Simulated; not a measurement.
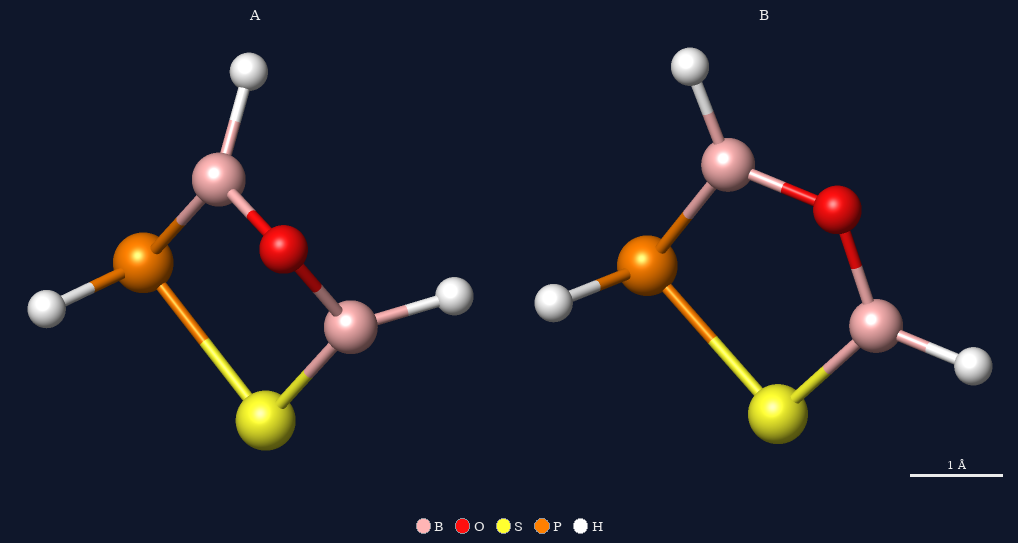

Two geometries of B2PH3SO (coarse preliminary run), drawn at one scale. One is the start of a relaxation, the other its converged end. A ball-and-stick model, seen at a tilt.

Theory: RKS PBE-D4/def2-SVP. (force threshold 0.03 eV/Å; at most 200 steps)

Which geometry has the lower energy?

Structure B is the relaxed one. The start comes from a force field. An H atom moves most after the best rigid fit: 0.95 Å. By element the largest moves are H 0.95 Å, O 0.93 Å, B 0.26 Å, S 0.10 Å, P 0.06 Å. Among the contacts that change: B–O 1.450 → 1.394 Å, B–H 1.243 → 1.214 Å, P–S 2.209 → 2.181 Å, B–O 1.395 → 1.370 Å. Bond angles that change, for instance: B–O–B 99.0° → 119.6°, P–B–H 114.2° → 124.5°, B–S–P 88.7° → 94.5°. Among other motions, torsion angles change about B–O by about 70°, B–O by about 65°, B–S by about 50°. Over 9 geometry steps the energy falls by 38.1 kcal/mol. The largest force component goes from 1.7 to 0.016 eV/Å. The run took of the order of 29 core-seconds on a shared host.
